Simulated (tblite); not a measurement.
# Geometry relaxation, with input and output: C5H8N2Si

C5H8N2Si, SMILES C#CCNC[SiH2]C#N, computed with GFN2-xTB geometry optimisation, gas phase (tblite 0.8.0).

It belongs to a series of runs on one base structure; here: H on C replaced by ethynyl.

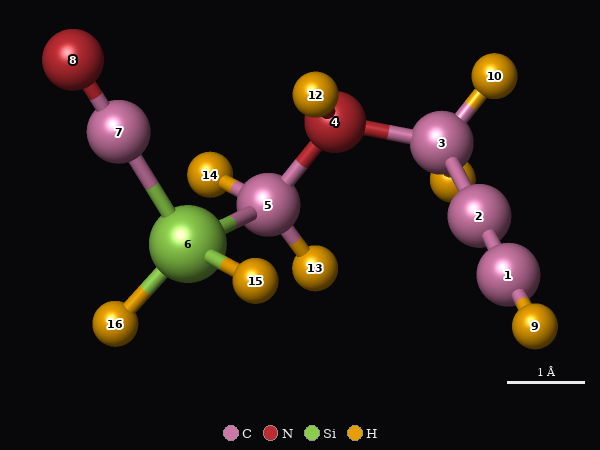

Fig. 1: The starting structure (ball-and-stick view, seen at a tilt; atoms are numbered from 1 in the order of the input).

## Results in brief

- outcome: converged
- total energy: −604.4641 eV
- hardware: 1 CPU thread, shared host
- wall time: 0.99 s
- peak memory: 0.18 GiB

## Input file
```
{"job": {"kind": "relax", "xc": "GFN2-xTB", "basis": "xTB"}, "charge": 0, "multiplicity": 1}
C     -2.420200     1.492300     0.666400
C     -2.053900     0.350900     0.441000
C     -1.569800    -1.029700     0.198700
N     -0.152400    -1.126900     0.192600
C      0.498200    -0.553200    -0.961100
Si     1.647100     0.797700    -0.425600
C      2.817000     0.089900     0.769700
N      3.584600    -0.358800     1.537600
H     -2.759600     2.472000     0.842900
H     -2.114800    -1.658200     0.934800
H     -1.914800    -1.340300    -0.843100
H      0.276500    -0.762800     1.084900
H     -0.274000    -0.218200    -1.690300
H      1.200300    -1.330800    -1.420000
H      0.854600     1.852900     0.242100
H      2.373700     1.331900    -1.581900
```

The first line tells a small driver script what to run in tblite; the rest is the geometry in Å.

Launch command:
```bash
OMP_NUM_THREADS=1 python <driver script> task.json out
```

## Output
```
step      E/eV     max force
  0    -603.92197    4.491
  1    -603.54248   14.303
  2    -604.19469    1.390
  3    -604.19513    3.340
  4    -604.26139    0.719
  5    -604.28744    0.602
  6    -604.30919    0.566
  7    -604.32010    0.272
  8    -604.32822    0.203
  9    -604.33551    0.295
 10    -604.33986    0.190
 11    -604.34286    0.128
 12    -604.34518    0.135
 13    -604.34719    0.141
 14    -604.34878    0.095
 15    -604.35026    0.112
 16    -604.35188    0.114
 17    -604.35352    0.129
 18    -604.35479    0.082
 19    -604.35562    0.063
 20    -604.35628    0.069
 21    -604.35689    0.074
 22    -604.35746    0.057
 23    -604.35798    0.071
 24    -604.35858    0.088
 25    -604.35933    0.094
 26    -604.36020    0.090
 27    -604.36104    0.067
 28    -604.36178    0.059
 29    -604.36249    0.079
 30    -604.36317    0.075
 31    -604.36372    0.059
 32    -604.36416    0.056
 33    -604.36462    0.064
 34    -604.36518    0.073
 35    -604.36578    0.068
 36    -604.36630    0.051
 37    -604.36675    0.059
 38    -604.36729    0.070
 39    -604.36804    0.087
 40    -604.36901    0.095
 41    -604.37000    0.112
 42    -604.37087    0.095
 43    -604.37164    0.074
 44    -604.37233    0.067
 45    -604.37290    0.056
 46    -604.37337    0.065
 47    -604.37390    0.075
 48    -604.37468    0.098
 49    -604.37572    0.125
 50    -604.37686    0.106
 51    -604.37785    0.071
 52    -604.37863    0.057
 53    -604.37929    0.062
 54    -604.38009    0.074
 55    -604.38079    0.052
 56    -604.38123    0.052
 57    -604.38155    0.050
 58    -604.38186    0.046
 59    -604.38224    0.048
 60    -604.38257    0.045
 61    -604.38279    0.033
 62    -604.38298    0.035
 63    -604.38319    0.037
 64    -604.38340    0.042
 65    -604.38358    0.032
 66    -604.38372    0.033
 67    -604.38387    0.037
 68    -604.38406    0.038
 69    -604.38428    0.043
 70    -604.38448    0.045
 71    -604.38468    0.044
 72    -604.38490    0.038
 73    -604.38514    0.032
 74    -604.38534    0.027
 75    -604.38546    0.029
 76    -604.38556    0.030
 77    -604.38570    0.030
 78    -604.38589    0.032
 79    -604.38608    0.030
 80    -604.38620    0.021
 81    -604.38627    0.023
 82    -604.38635    0.023
 83    -604.38650    0.040
 84    -604.38669    0.050
 85    -604.38687    0.035
 86    -604.38697    0.022
 87    -604.38703    0.018
 88    -604.38713    0.041
 89    -604.38730    0.064
 90    -604.38759    0.077
 91    -604.38794    0.061
 92    -604.38824    0.042
 93    -604.38852    0.047
 94    -604.38891    0.067
 95    -604.38966    0.112
 96    -604.39099    0.133
 97    -604.39243    0.128
 98    -604.39357    0.092
 99    -604.39414    0.124
100    -604.39508    0.059
101    -604.39560    0.051
102    -604.39708    0.093
103    -604.39803    0.065
104    -604.39946    0.400
105    -604.40010    0.482
106    -604.40188    0.128
107    -604.40180    0.377
108    -604.40327    0.166
109    -604.40427    0.246
110    -604.40557    0.130
111    -604.40741    0.294
112    -604.40963    0.137
113    -604.40921    0.443
114    -604.41168    0.118
115    -604.41272    0.264
116    -604.41409    0.222
117    -604.41654    0.176
118    -604.41863    0.143
119    -604.42138    0.274
120    -604.42690    0.275
121    -604.42317    0.743
122    -604.43062    0.220
123    -604.43245    0.279
124    -604.43654    0.225
125    -604.43276    0.921
126    -604.44219    0.207
127    -604.44333    0.286
128    -604.44620    0.119
129    -604.44782    0.170
130    -604.44918    0.218
131    -604.45033    0.087
132    -604.45124    0.067
133    -604.45205    0.110
134    -604.45258    0.071
135    -604.45317    0.058
136    -604.45372    0.041
137    -604.45394    0.039
138    -604.45415    0.039
139    -604.45429    0.032
140    -604.45443    0.044
141    -604.45458    0.032
142    -604.45473    0.044
143    -604.45489    0.027
144    -604.45504    0.032
145    -604.45519    0.037
146    -604.45534    0.035
147    -604.45547    0.069
148    -604.45562    0.057
149    -604.45582    0.066
150    -604.45615    0.060
151    -604.45664    0.054
152    -604.45725    0.082
153    -604.45787    0.082
154    -604.45844    0.118
155    -604.45894    0.075
156    -604.45950    0.084
157    -604.46012    0.054
158    -604.46061    0.048
159    -604.46101    0.061
160    -604.46144    0.067
161    -604.46183    0.055
162    -604.46216    0.041
163    -604.46241    0.029
164    -604.46263    0.051
165    -604.46285    0.051
166    -604.46311    0.053
167    -604.46331    0.054
168    -604.46345    0.042
169    -604.46355    0.043
170    -604.46367    0.025
171    -604.46379    0.027
172    -604.46390    0.023
173    -604.46398    0.022
174    -604.46403    0.021
175    -604.46407    0.011
176    -604.46409    0.009
```

## Trajectory as extended XYZ (Å, eV, eV/Å), 7 of the 177 frames kept, from step=0 to step=176
```
16
Properties=species:S:1:pos:R:3:forces:R:3 step=0 energy=-603.92197
C    -2.4202    1.4923    0.6664    0.7240  -2.1700  -0.4680
C    -2.0539    0.3509    0.4410   -0.7420   1.7450   0.2790
C    -1.5698   -1.0297    0.1987   -1.5140   0.7310  -0.8680
N    -0.1524   -1.1269    0.1926    0.7870  -0.4350   1.5940
C     0.4982   -0.5532   -0.9611    0.2580  -0.8810  -0.7800
Si    1.6471    0.7977   -0.4256   -0.4490   2.0340  -0.8170
C     2.8170    0.0899    0.7697    2.9530  -1.7000   2.9260
N     3.5846   -0.3588    1.5376   -2.1590   1.2500  -2.1300
H    -2.7596    2.4720    0.8429    0.0720  -0.0930   0.0040
H    -2.1148   -1.6582    0.9348    0.7410  -0.0200  -0.2220
H    -1.9148   -1.3403   -0.8431    0.1680   0.2130   1.0640
H     0.2765   -0.7628    1.0849   -0.7420  -0.5830  -1.0120
H    -0.2740   -0.2182   -1.6903    0.7520  -0.3360   0.2100
H     1.2003   -1.3308   -1.4200   -1.1920   0.4180   0.0880
H     0.8546    1.8529    0.2421    0.2200  -0.1410   0.0400
H     2.3737    1.3319   -1.5819    0.1230  -0.0310   0.0900
16
Properties=species:S:1:pos:R:3:forces:R:3 step=29 energy=-604.36249
C    -2.3822    1.4917    0.6407    0.0110   0.0540  -0.0110
C    -2.0819    0.3533    0.4242    0.0570  -0.0540  -0.0070
C    -1.6392   -1.0154    0.1785   -0.0080  -0.0010   0.0210
N    -0.2038   -1.2179    0.1503   -0.0440   0.0230  -0.0120
C     0.5179   -0.5699   -0.9422   -0.0220  -0.0480   0.0210
Si    1.6360    0.8943   -0.4377    0.0040  -0.0260  -0.0050
C     2.8480    0.1605    0.7841   -0.0140   0.0360   0.0090
N     3.5845   -0.2889    1.5380    0.0020  -0.0090   0.0120
H    -2.6802    2.4816    0.8247    0.0150  -0.0180   0.0000
H    -2.0402   -1.6577    0.9708   -0.0300  -0.0070  -0.0040
H    -2.0515   -1.3577   -0.7791    0.0190   0.0150   0.0130
H     0.1998   -1.0003    1.0553    0.0240  -0.0150  -0.0340
H    -0.2019   -0.2498   -1.7011    0.0190   0.0160   0.0220
H     1.1402   -1.3395   -1.4200   -0.0060  -0.0090  -0.0080
H     0.9247    1.9526    0.2729   -0.0580   0.0160   0.0390
H     2.4221    1.3720   -1.5709    0.0290   0.0270  -0.0550
16
Properties=species:S:1:pos:R:3:forces:R:3 step=59 energy=-604.38224
C    -2.1685    1.5459    0.6242   -0.0030  -0.0210   0.0080
C    -1.9583    0.3798    0.4512    0.0040   0.0160  -0.0040
C    -1.6322   -1.0170    0.1904    0.0200  -0.0050  -0.0180
N    -0.2201   -1.3287    0.0785    0.0150   0.0350   0.0230
C     0.5070   -0.6288   -0.9771    0.0050  -0.0030   0.0200
Si    1.5209    0.8984   -0.4169   -0.0190  -0.0050  -0.0200
C     2.7580    0.2546    0.8291    0.0100  -0.0080   0.0240
N     3.5060   -0.1302    1.6076   -0.0190  -0.0080  -0.0170
H    -2.3881    2.5581    0.7936    0.0060   0.0050   0.0130
H    -2.0467   -1.6368    0.9933    0.0030   0.0100  -0.0130
H    -2.1111   -1.3121   -0.7522   -0.0140  -0.0100   0.0020
H     0.2449   -1.2248    0.9753   -0.0180  -0.0190  -0.0400
H    -0.2076   -0.3331   -1.7503    0.0090  -0.0140   0.0200
H     1.1771   -1.3617   -1.4472    0.0070   0.0220   0.0300
H     0.7183    1.8792    0.3100   -0.0100   0.0080  -0.0020
H     2.2928    1.4661   -1.5207    0.0040  -0.0030  -0.0270
16
Properties=species:S:1:pos:R:3:forces:R:3 step=88 energy=-604.38713
C    -2.1339    1.5524    0.6844   -0.0040   0.0040   0.0110
C    -1.9321    0.3912    0.4730   -0.0010  -0.0020  -0.0080
C    -1.6247   -1.0031    0.1766   -0.0010   0.0100  -0.0040
N    -0.2182   -1.3375    0.0747   -0.0080  -0.0020   0.0100
C     0.5294   -0.6505   -0.9713   -0.0080  -0.0160   0.0040
Si    1.4843    0.9267   -0.4472    0.0330  -0.0010   0.0240
C     2.6942    0.2791    0.8248    0.0040   0.0120  -0.0060
N     3.4144   -0.1485    1.6070   -0.0010   0.0120   0.0090
H    -2.3378    2.5628    0.8833    0.0010  -0.0090   0.0120
H    -2.0611   -1.6358    0.9578    0.0070   0.0060  -0.0130
H    -2.0970   -1.2650   -0.7793   -0.0090  -0.0050   0.0070
H     0.2435   -1.2537    0.9743    0.0030   0.0020  -0.0140
H    -0.1621   -0.4282   -1.7870   -0.0020   0.0120  -0.0150
H     1.2529   -1.3729   -1.3714    0.0000  -0.0170  -0.0040
H     0.6739    1.9230    0.2467   -0.0100   0.0040  -0.0110
H     2.2667    1.4691   -1.5578   -0.0030  -0.0100  -0.0010
16
Properties=species:S:1:pos:R:3:forces:R:3 step=117 energy=-604.41654
C    -1.9115    1.4842    1.2887    0.0430  -0.1520  -0.0770
C    -1.7555    0.4661    0.6753   -0.0310   0.0550   0.0840
C    -1.6082   -0.8302    0.0216    0.0050  -0.0390   0.0010
N    -0.2784   -1.4083   -0.0211   -0.0290   0.0190   0.0160
C     0.6315   -0.8827   -1.0242    0.0060   0.0120   0.0130
Si    1.4146    0.8485   -0.7058   -0.0390   0.0260   0.0380
C     2.3413    0.6388    0.9048    0.0420  -0.0640   0.0640
N     2.9024    0.4551    1.8883   -0.0710   0.0460  -0.0900
H    -2.0545    2.3822    1.8121    0.0370   0.0260  -0.0170
H    -2.2474   -1.5368    0.5688    0.0010  -0.0140  -0.0420
H    -1.9747   -0.7662   -1.0106   -0.0090   0.0270   0.0450
H     0.1517   -1.4096    0.8982   -0.0220   0.0350  -0.0040
H     0.0979   -0.9007   -1.9805    0.0250   0.0710   0.0240
H     1.4393   -1.6173   -1.1160    0.0260  -0.0010  -0.0020
H     0.4352    1.9107   -0.4819    0.0300  -0.0230  -0.0490
H     2.4087    1.1752   -1.7291   -0.0140  -0.0250  -0.0050
16
Properties=species:S:1:pos:R:3:forces:R:3 step=147 energy=-604.45547
C    -1.4004    1.3036    1.5973   -0.0230   0.0250   0.0020
C    -1.5611    0.4119    0.8137    0.0050  -0.0100  -0.0080
C    -1.6198   -0.7521   -0.0588    0.0110  -0.0040   0.0090
N    -0.3750   -1.5031   -0.1097    0.0070  -0.0210   0.0000
C     0.6365   -0.9953   -1.0195   -0.0090   0.0200   0.0010
Si    1.2839    0.8068   -0.8150   -0.0050   0.0070   0.0040
C     1.9049    0.9841    0.9353   -0.0290   0.0000  -0.0500
N     2.2986    1.0872    2.0060    0.0080  -0.0110   0.0680
H    -1.3089    2.1072    2.2658    0.0110  -0.0030   0.0010
H    -2.4009   -1.4278    0.3126    0.0090   0.0030   0.0030
H    -1.8843   -0.4499   -1.0776   -0.0040   0.0030   0.0090
H     0.0027   -1.6001    0.8277    0.0090   0.0050   0.0030
H     0.2319   -1.1008   -2.0325    0.0000   0.0010  -0.0070
H     1.4835   -1.6848   -0.9538   -0.0020  -0.0020  -0.0110
H     0.2556    1.8265   -1.0152    0.0150  -0.0070  -0.0150
H     2.4451    0.9956   -1.6877   -0.0030  -0.0070  -0.0080
16
Properties=species:S:1:pos:R:3:forces:R:3 step=176 energy=-604.46409
C    -1.3945    1.3878    1.4906    0.0000  -0.0010  -0.0030
C    -1.5292    0.4139    0.8062   -0.0030  -0.0010   0.0000
C    -1.5879   -0.8197    0.0344    0.0020   0.0010  -0.0010
N    -0.3125   -1.5007   -0.1094    0.0020  -0.0010  -0.0010
C     0.5990   -0.9381   -1.0908    0.0020  -0.0040  -0.0050
Si    1.3107    0.8285   -0.8077    0.0030   0.0020   0.0010
C     1.8071    0.8967    0.9901    0.0070   0.0000   0.0050
N     2.1145    0.9070    2.0940   -0.0010  -0.0010  -0.0010
H    -1.3073    2.2504    2.0817    0.0000   0.0000   0.0020
H    -2.2753   -1.5113    0.5368   -0.0030   0.0000   0.0010
H    -1.9797   -0.6139   -0.9677   -0.0070   0.0030   0.0020
H     0.1428   -1.5749    0.7956   -0.0030   0.0020  -0.0020
H     0.0856   -0.9633   -2.0579   -0.0050  -0.0050   0.0040
H     1.4326   -1.6434   -1.1692    0.0060   0.0040  -0.0010
H     0.3508    1.9044   -1.0423   -0.0030  -0.0010  -0.0050
H     2.5354    0.9855   -1.5957    0.0020   0.0010   0.0020
```

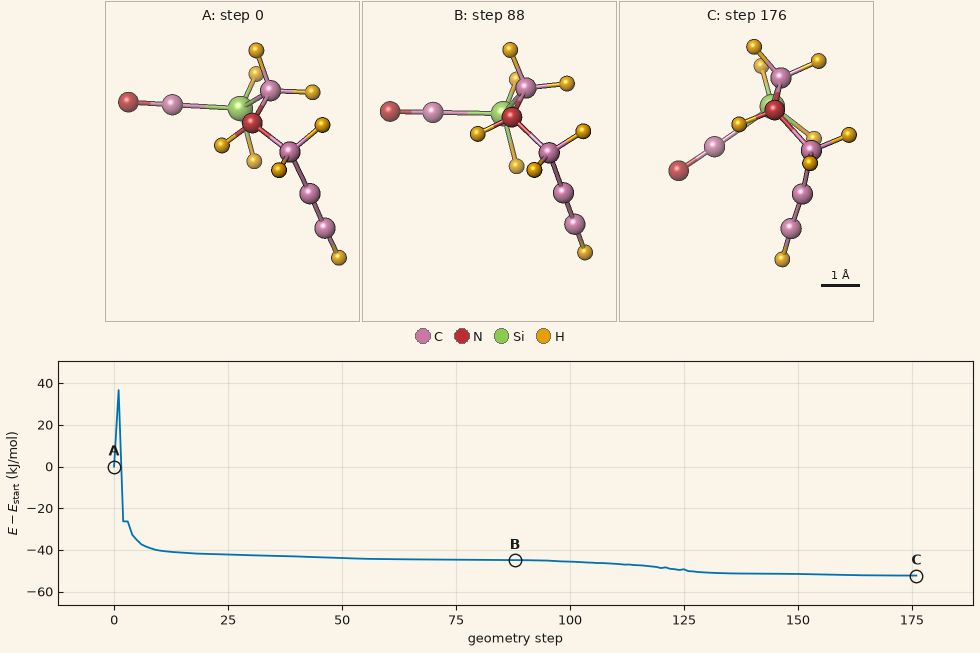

Fig. 2: Frames of the relaxation (ball-and-stick view, seen at a tilt) above the curves, on which the letters mark them (steps are counted from 0).

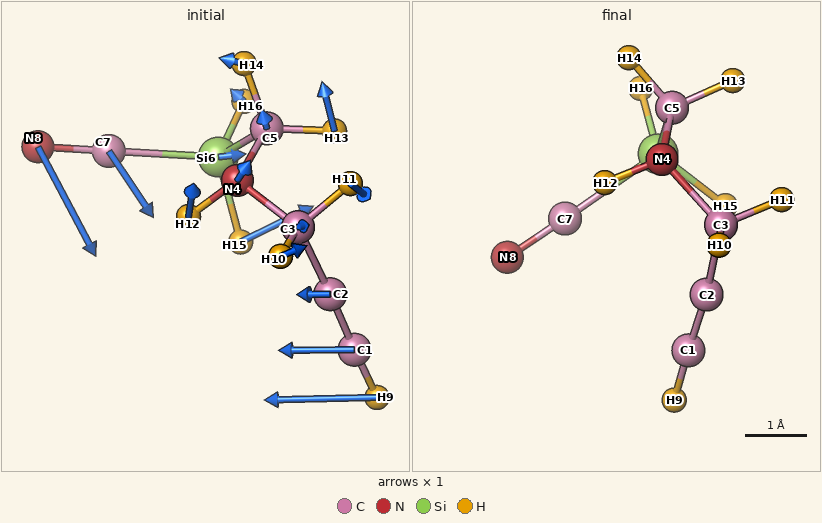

Fig. 3: Before (left) and after (right) the relaxation, at one scale (ball-and-stick view, seen at a tilt). The blue arrows give the displacements, at true length. The largest move after the best rigid fit is that of N8, 2.06 Å. Largest moves by element: N 2.06 Å, H 1.89 Å, C 1.34 Å, Si 0.48 Å. Among the contacts that change: C5–Si6 1.852 → 1.925 Å, Si6–C7 1.816 → 1.866 Å, C5–H14 1.144 → 1.095 Å, C3–H11 1.141 → 1.095 Å. Among the angles that change: N4–C3–H10 117.0° → 107.5°, N4–C5–Si6 109.8° → 119.2°, C5–Si6–H15 108.6° → 114.2°. Over 176 geometry steps the energy falls by 52.3 kJ/mol. The largest force component goes from 3 to 0.007 eV/Å. (Atoms are counted from 1 in the order of the input.)

Hardware used: one thread of Arm Neoverse V2. The machine was shared with other jobs.
